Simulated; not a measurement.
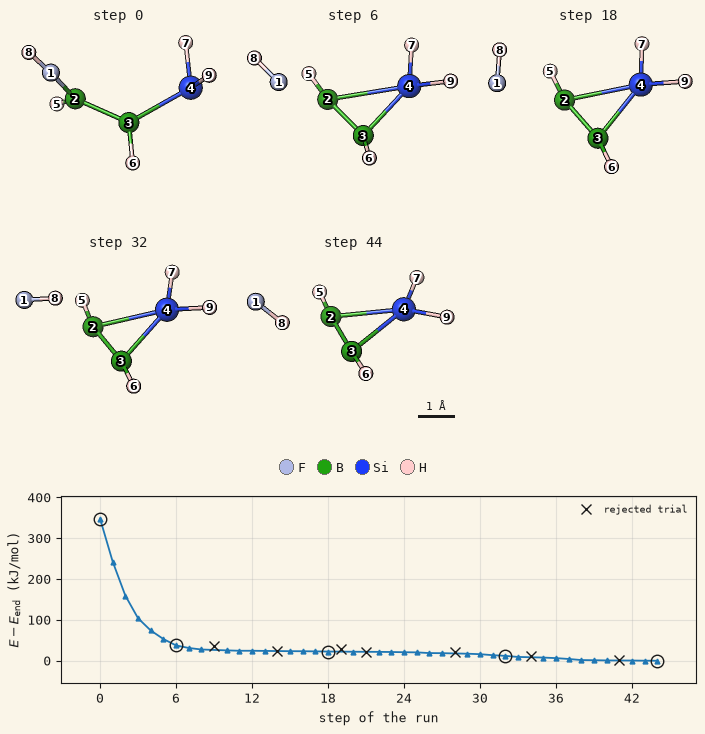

Frames of a relaxation of B2SiH5F, marked on the history of the run. Style: ball-and-stick. Shown face on.

Computed with RKS PBE-D4/def2-SVP.

The input:
```yaml
crystal:
  periodic: [false, false, false]
  atoms:
    - {symbol: F, position_ang: [-0.394786, 2.109329, 1.652096]}
    - {symbol: B, position_ang: [-0.457709, 1.695041, 0.391986]}
    - {symbol: B, position_ang: [-0.767115, 0.126637, -0.064588]}
    - {symbol: Si, position_ang: [0.673329, -1.262398, -0.286046]}
    - {symbol: H, position_ang: [-0.237694, 2.530387, -0.455519]}
    - {symbol: H, position_ang: [-1.879201, -0.233526, -0.332004]}
    - {symbol: H, position_ang: [2.061014, -0.727864, -0.264836]}
    - {symbol: H, position_ang: [-0.232042, 2.623591, 2.385000]}
    - {symbol: H, position_ang: [0.509738, -2.173518, 0.886118]}
basis:
  gaussian: {orbitals: def2-SVP}
hamiltonian: {xc: pbe, dispersion: d4}
relax: {f_tol: 0.03, max_steps: 250}
```

Launched with:
```bash
dft run in.yaml --threads 2 --pin off --events-out ev --progress --plain --max-ram 4352MiB
```

Question: Describe the path.

Answer: The energy falls by 348.2 kJ/mol in 37 accepted moves (44 points after the start). The largest force component goes from 7.8 to 0.017 eV/Å. The line search rejected the trial steps at points 9, 14, 19, 21, 28, 34, 41 of the run, counted from 0. The largest move after the best rigid fit is that of H5, 1.35 Å. Largest moves by element: H 1.35 Å, F 0.90 Å, B 0.72 Å, Si 0.63 Å. Some distances before and after: F1–B2 1.328 → 2.630 Å, B2–Si4 3.238 → 2.067 Å, B2–B3 1.663 → 1.511 Å, F1–H8 0.910 → 0.956 Å. Bonds break: F1–B2 (1.33 → 2.63 Å). Among the angles between lasting bonds that change: B2–B3–Si4 123.2° → 70.5°, B3–B2–H5 119.5° → 169.6°, B2–B3–H6 121.1° → 169.0°. The run took 62 s on 2 threads of Arm Neoverse V1, with other jobs on the host. From step 0 to 6: H5 moves most (0.97 Å), energy −310.7 kJ/mol. From step 6 to 18: F1 moves most (0.49 Å), energy −15.0 kJ/mol. From step 18 to 32: H8 moves most (1.02 Å), energy −10.6 kJ/mol. From step 32 to 44: H8 moves most (0.79 Å), energy −11.9 kJ/mol.
